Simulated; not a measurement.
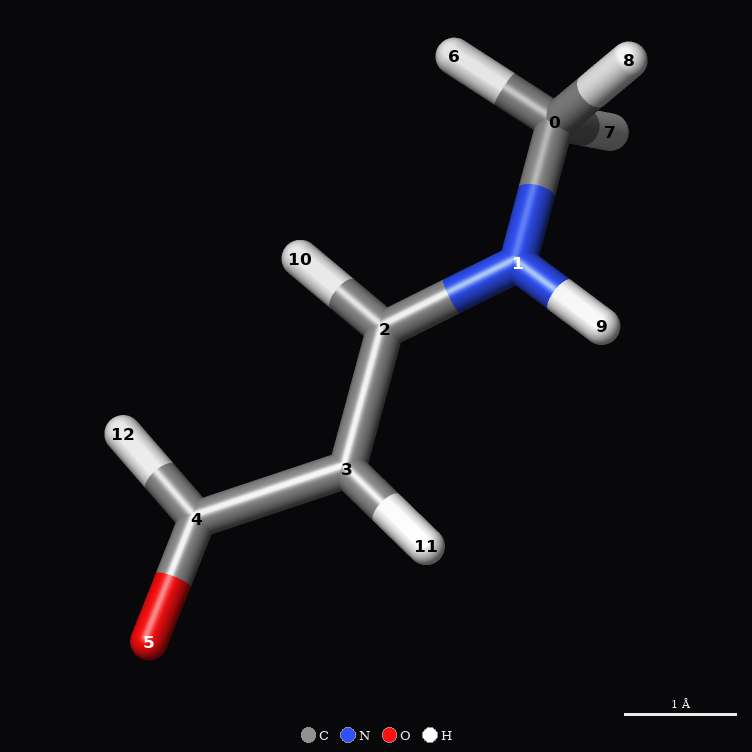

The picture shows the input geometry. Atoms are numbered from 0, in the order of the input.

Input file:

```yaml
crystal:
  periodic: [false, false, false]
  atoms:
    - {symbol: C, position_ang: [0.604796, -2.176123, 0.105591]}
    - {symbol: N, position_ang: [0.830776, -0.756477, 0.165751]}
    - {symbol: C, position_ang: [-0.115872, 0.160864, -0.093303]}
    - {symbol: C, position_ang: [-0.038467, 1.496218, 0.106169]}
    - {symbol: C, position_ang: [-1.148525, 2.328910, -0.272107]}
    - {symbol: O, position_ang: [-1.209562, 3.533018, -0.147341]}
    - {symbol: H, position_ang: [-0.202339, -2.381690, -0.598589]}
    - {symbol: H, position_ang: [0.327968, -2.600503, 1.077616]}
    - {symbol: H, position_ang: [1.499570, -2.687895, -0.253724]}
    - {symbol: H, position_ang: [1.669479, -0.439887, 0.623421]}
    - {symbol: H, position_ang: [-1.026573, -0.246482, -0.529281]}
    - {symbol: H, position_ang: [0.835764, 1.968060, 0.543293]}
    - {symbol: H, position_ang: [-2.006614, 1.767285, -0.712697]}
basis:
  gaussian: {orbitals: "6-31G*"}
hamiltonian: {xc: {name: revPBE}, dispersion: d3bj}
md: {timestep: 0.5 fs, n_steps: 20, ensemble: nvt_langevin, temperature: 1000, initial_velocities: maxwell_boltzmann, friction: 0.01, seed: 388}
```

Command:

```sh
dft run in.yaml --threads 4 --pin off --events-out ev --progress --plain --max-ram 10444MiB
```

Output (its end):

```
mean field -7795.35817633 eV, -286.4741290966 hartree, gradient 2.3e-5 eV, S^2 0.000000; 1 other end points of the search recorded, 0 dependent functions left out
the calculation of the forces begins
reference -7795.35820620 eV, -286.4741301943 hartree; 23, 23 occupied and 81, 81 virtual orbitals, 1283 factors
md step    20: t =    10.00 fs  T =   687.3 K  F+E_penalty+E_count = -7796.01615997 eV  E_kin = 1.155006 eV  (55 SCF iters, 3 dispersion substeps)
Total energy: -7796.01618984 eV, -286.4983106469 hartree
Atom 0 at     0.540253    -2.111650     0.077407 Å, force     2.121513    -2.557161     0.106229 eV/Å
Atom 1 at     0.912707    -0.770016     0.224493 Å, force    -0.893229     1.497668    -0.223212 eV/Å
Atom 2 at    -0.043712     0.170249    -0.071084 Å, force     1.446493     0.795799     1.096906 eV/Å
Atom 3 at    -0.055089     1.519841     0.167427 Å, force    -2.111341    -1.979087    -1.537069 eV/Å
Atom 4 at    -1.239823     2.267895    -0.206336 Å, force     1.527624     2.221598     0.466344 eV/Å
Atom 5 at    -1.180202     3.530411    -0.168368 Å, force    -1.054820    -1.486675    -0.325286 eV/Å
Atom 6 at    -0.375697    -2.218349    -0.474770 Å, force    -0.671805    -0.314524    -0.478101 eV/Å
Atom 7 at     0.476576    -2.655955     1.050109 Å, force    -0.289364     0.147344    -0.132068 eV/Å
Atom 8 at     1.417268    -2.585995    -0.457378 Å, force    -0.988043    -0.368629     0.025319 eV/Å
Atom 9 at     1.906416    -0.635527     0.176779 Å, force     0.481317     0.916282     0.261357 eV/Å
Atom 10 at    -0.892264    -0.271572    -0.519609 Å, force    -1.531707    -0.609467    -0.166896 eV/Å
Atom 11 at     0.821780     2.044668     0.237505 Å, force     2.384240     1.614768     0.990458 eV/Å
Atom 12 at    -2.133279     1.667550    -0.486891 Å, force    -0.420877     0.122084    -0.083981 eV/Å
Dipole moment:     0.495761    -1.220651    -0.090626 e Å
```

The run converged.

Timing: the calculation behind this (13 atoms in its input) needed 26 s of wall time on 4 threads of Arm Neoverse V1. The host was shared with other jobs. The program was a development build.
